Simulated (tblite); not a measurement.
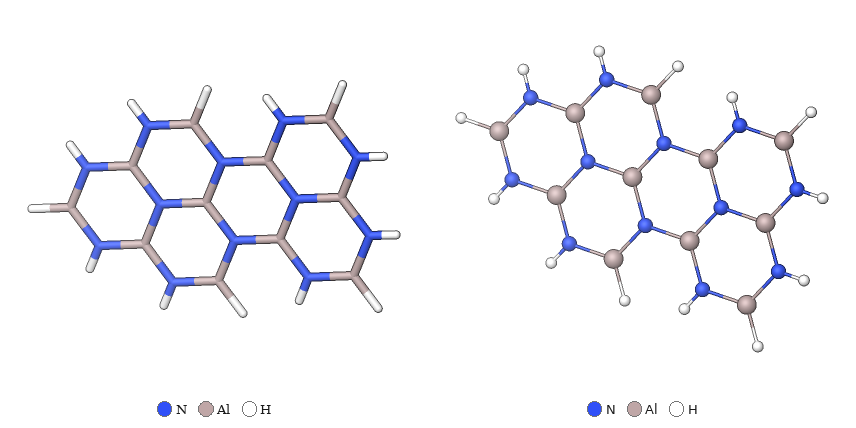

Both panels show the same species.

Geometry: a distorted geometry made from a computed force field structure, not a minimum.

What does the picture show?

Formula Al11H13N12. All atoms lie on one plane.

Timing: the GFN2-xTB geometry optimisation behind this (36 atoms in its input) needed 1.1 s of wall time on 2 threads of Arm Neoverse V2, with a peak memory of 0.16 GiB. The host was shared with other jobs, which can slow a run.
